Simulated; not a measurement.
# Which axis? Three views of WC

WC, hexagonal, space group P6₃/mmc (No. 194), with a = 2.878 Å and c = 5.687 Å. This is the relaxed structure, by LDA.

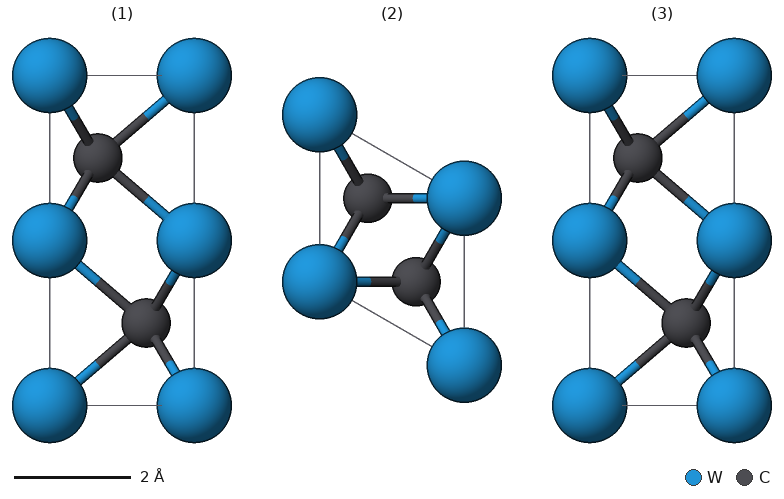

## Questions

1. Which panel looks down c?

## Answers

1. Panel (2). Down c the outline of a hexagonal cell is a rhombus with angles of 60° and 120°, 2.88 Å on a side. The other two show rectangles of 2.49 by 5.69 Å, since a and b make an angle of 120° and so one of them is seen foreshortened.

Atoms that lie behind one another merge in such a view: the 14 balls drawn show at 8 places down a, 8 places down b and 6 places down c.

The structure was constructed for the calculation and doesn't come from an experiment.

Run time: 12 s on 2 threads of Intel Xeon Platinum 8488C (Sapphire Rapids), shared host (cell relaxation, LDA, WC, 4 atoms, k-mesh 18×18×8, cutoff 420 eV).
